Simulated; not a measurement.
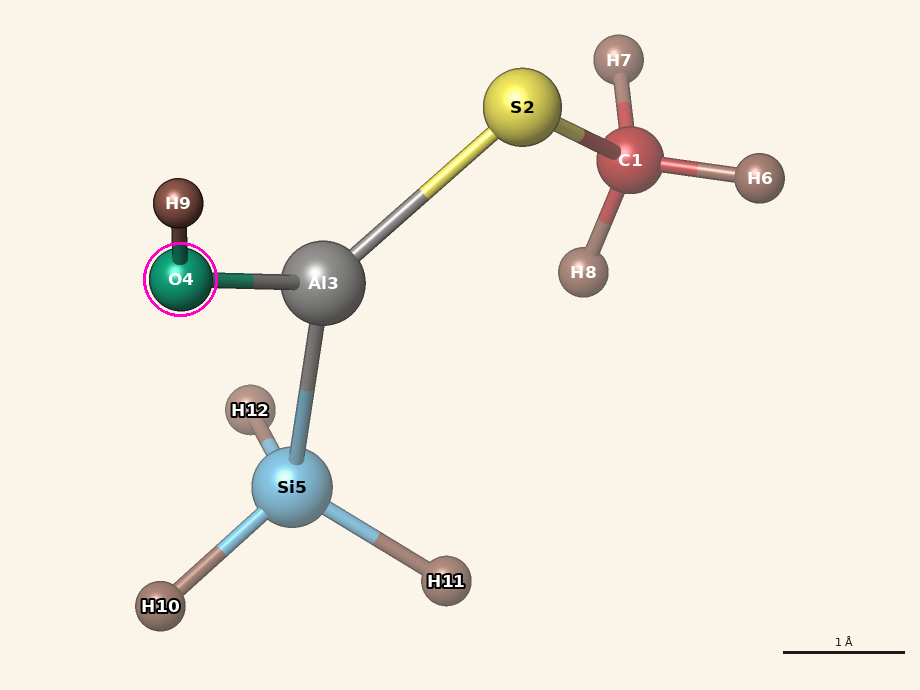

Orthographic view. Depth is shown by fading: the farther an atom, the more it takes the colour of the background. Computed geometry: PBE-D4/def2-SVP optimisation. No frequency run is at hand to confirm it as a minimum.

**Which atoms are bonded to the circled atom?**

The circled atom is O4; it is bonded to Al3, H9.

**What is the shortest path along bonds from the circled atom to H11?**

O4–Al3–Si5–H11, 3 bonds; through space the two are 4.63 Å apart.

**Of Al3 and Si5, which is nearer the viewer?**

Al3; the bond to Si5 points away from the viewer, so it looks shorter than its 2.45 Å.

**Which atom is nearest the viewer?**

H9, 3.0 Å in front of the mean position.

Run time: the calculation behind this (12 atoms in its input) took 47 s of wall time on 4 threads of Arm Neoverse V2. The host was shared with other jobs. The program was a development build.
